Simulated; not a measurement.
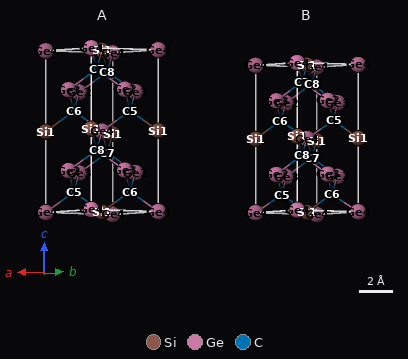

Two geometries of crystalline SiGe$_{3}$C$_{4}$ (a generated structure, set up in I-42m) (coarse preliminary run), drawn at one scale. One is the start of a relaxation, the other its converged end. A ball-and-stick model of the conventional cell (2 times the calculation's cell), seen from a free direction. Lengths and directions refer to the drawn axes.

The calculation used DFT PBE, scalar-relativistic, plane waves, PAW. Settings: plane-wave cutoff 420 eV; k-point mesh 6 × 6 × 6; occupations gaussian; smearing width 0.1 eV; no spin polarisation; cell and atoms relaxed; force threshold 0.04 eV/Å; at most 70 steps.

**Which geometry has the lower energy?**

Structure B is the relaxed one. The largest moves relative to the cell, 0.068 Å, are those of C5, C6, C7 and C8. C7 goes along [−3 −3 1]. Ge and Si stay in place. Cell: a = b 4.991 → 4.552 Å (−8.8 %), c 9.981 → 9.094 Å (−8.9 %). Volume −24.2 %. Among the contacts that change: Si1–C5 2.161 → 1.903 Å, Ge2–C5 2.161 → 1.990 Å, Ge4–C5 2.161 → 2.001 Å. Among the angles between lasting bonds that change: C5–Ge4–C6 109.5° → 113.0°, Ge2–C8–Ge4 109.5° → 107.4°. The space group stays I-42m (No. 121). The energy falls by 3.454 eV per cell of the calculation in 5 accepted moves (6 points after the start). Largest force component: 0.47 eV/Å at the start, 0.0041 eV/Å at the end. Pressure: −26.92 GPa at the start and −0.17 GPa at the end. At 1 point the geometry stayed and the basis and grid were re-selected for the new cell (energy shift of 14.5 meV per cell of the calculation at most each time). Cost: 89 s on 1 thread of Arm Neoverse V2, on a shared host, peak memory 0.44 GiB.
